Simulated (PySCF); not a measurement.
## Spin–spin coupling calculation, with input and output: CH6AsB

System: CH6AsB, SMILES CB[AsH2].
Method: BHandHLYP/aug-pcSseg-1 indirect spin-spin coupling, non-relativistic, IEF-PCM acetonitrile (PySCF 2.14.0).

The geometry comes from this level: GFN2-xTB. It belongs to a series of runs on one base structure; here: solvent acetonitrile; BHandHLYP/aug-pcSseg-1; guess sap.

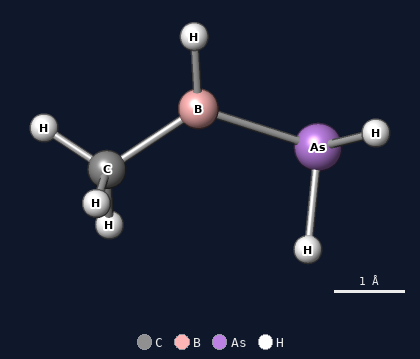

**Figure 1.** The structure as given in the input (ball-and-stick view, seen at a tilt).

**Summary**

```tsv
quantity	value
outcome	converged
total energy	−2302.119991 hartree
HOMO	−8.24 eV
LUMO	−0.25 eV
dipole moment	1.37 D
hardware	1 CPU thread, shared host
wall time	54 s
peak memory	0.86 GiB
```

Settings chosen away from the usual ones: solvent acetonitrile; BHandHLYP/aug-pcSseg-1; guess sap. Spin–orbit coupling is left out, which matters for the heavy atoms.

**Input**
```
{"job": {"kind": "j", "xc": "BHandHLYP", "basis": "aug-pcSseg-1", "solvent": "acetonitrile", "scf": {"guess": "sap"}}, "charge": 0, "multiplicity": 1}
C     -1.195294    -0.386495    -0.165262
B     -0.062721     0.667486     0.102169
As     1.810877     0.415240    -0.548947
H     -0.942171    -1.141702    -0.910406
H     -2.146560     0.065170    -0.445546
H     -1.387066    -0.918639     0.769796
H     -0.352479     1.660001     0.662981
H      1.857401    -1.061296    -0.276282
H      2.431574     0.706229     0.786317
```

The first line tells a small driver script what to run in PySCF; the rest is the geometry in Å.

Launch command:
```bash
OMP_NUM_THREADS=1 python <driver script> task.json out
```

**Log**
```
final grid: 67728 points
cycle   1  E = -2297.5779810340  dE =  2.156e+00  |g| = 3.122e+00  |ddm| = 1.219e+01
cycle   2  E = -2290.3414159348  dE =  7.237e+00  |g| = 6.273e+00  |ddm| = 1.428e+01
cycle   3  E = -2301.6287424778  dE = -1.129e+01  |g| = 1.287e+00  |ddm| = 7.257e+00
cycle   4  E = -2302.0664065301  dE = -4.377e-01  |g| = 3.584e-01  |ddm| = 1.424e+00
cycle   5  E = -2302.1165620975  dE = -5.016e-02  |g| = 1.071e-01  |ddm| = 6.167e-01
cycle   6  E = -2302.1196429456  dE = -3.081e-03  |g| = 2.375e-02  |ddm| = 1.689e-01
cycle   7  E = -2302.1199372097  dE = -2.943e-04  |g| = 7.917e-03  |ddm| = 5.262e-02
cycle   8  E = -2302.1199851559  dE = -4.795e-05  |g| = 2.861e-03  |ddm| = 2.420e-02
cycle   9  E = -2302.1199904106  dE = -5.255e-06  |g| = 5.667e-04  |ddm| = 9.221e-03
cycle  10  E = -2302.1199905229  dE = -1.123e-07  |g| = 2.038e-04  |ddm| = 1.105e-03
cycle  11  E = -2302.1199905390  dE = -1.612e-08  |g| = 4.635e-05  |ddm| = 4.209e-04
cycle  12  E = -2302.1199905419  dE = -2.869e-09  |g| = 8.859e-06  |ddm| = 1.960e-04
cycle  13  E = -2302.1199905420  dE = -8.959e-11  |g| = 2.206e-06  |ddm| = 4.110e-05
converged SCF energy = -2302.1199905420

Indirect spin-spin couplings (Hz)
  i      j    bonds     total        FC       PSO       DSO        SD
  0 C    1 B    1     64.772    66.684    -2.394     0.216     0.266
  0 C    3 H    1    140.783   138.413     1.698     0.595     0.077
  0 C    4 H    1    139.672   137.247     1.789     0.541     0.095
  0 C    5 H    1    134.200   131.542     2.000     0.572     0.085
  0 C    6 H    2      1.706     2.027    -0.231    -0.112     0.022
  0 C    7 H    3      3.916     3.871    -0.091     0.170    -0.035
  0 C    8 H    3      3.911     4.183     0.103    -0.385     0.010
  1 B    3 H    2     -6.089    -5.743    -0.254    -0.156     0.064
  1 B    4 H    2     -3.646    -3.484    -0.047    -0.197     0.082
  1 B    5 H    2     -1.676    -2.112     0.221    -0.067     0.282
  1 B    6 H    1    133.584   134.126    -1.739     0.937     0.260
  1 B    7 H    2     -5.305    -4.710    -0.364    -0.255     0.024
  1 B    8 H    2     -4.410    -3.935    -0.318    -0.196     0.039
  3 H    4 H    2    -11.336   -11.733     2.861    -2.681     0.217
  3 H    5 H    2    -16.944   -17.422     2.707    -2.471     0.242
  3 H    6 H    3      9.496     9.756     1.753    -2.012    -0.001
  3 H    7 H    4      0.952    -0.040    -0.798     1.772     0.017
  3 H    8 H    4     -0.705     0.591     0.817    -2.119     0.005
  4 H    5 H    2    -19.602   -20.008     2.687    -2.550     0.269
  4 H    6 H    3      4.053     3.780     0.383    -0.204     0.094
  4 H    7 H    4      2.105     2.200     0.997    -1.089    -0.002
  4 H    8 H    4     -1.667    -0.939     0.974    -1.703     0.002
  5 H    6 H    3      0.121    -0.074     0.834    -0.684     0.045
  5 H    7 H    4      1.055     0.484    -0.051     0.616     0.006
  5 H    8 H    4      4.089     4.385     0.360    -0.653    -0.002
  6 H    7 H    3      5.788     7.217     1.063    -2.489    -0.003
  6 H    8 H    3      3.082     2.741     0.021     0.267     0.053
  7 H    8 H    2    -14.234   -13.890     0.700    -1.144     0.101
```

Hardware used: one thread of Intel Xeon at 2.5 GHz. The machine was shared with other jobs.
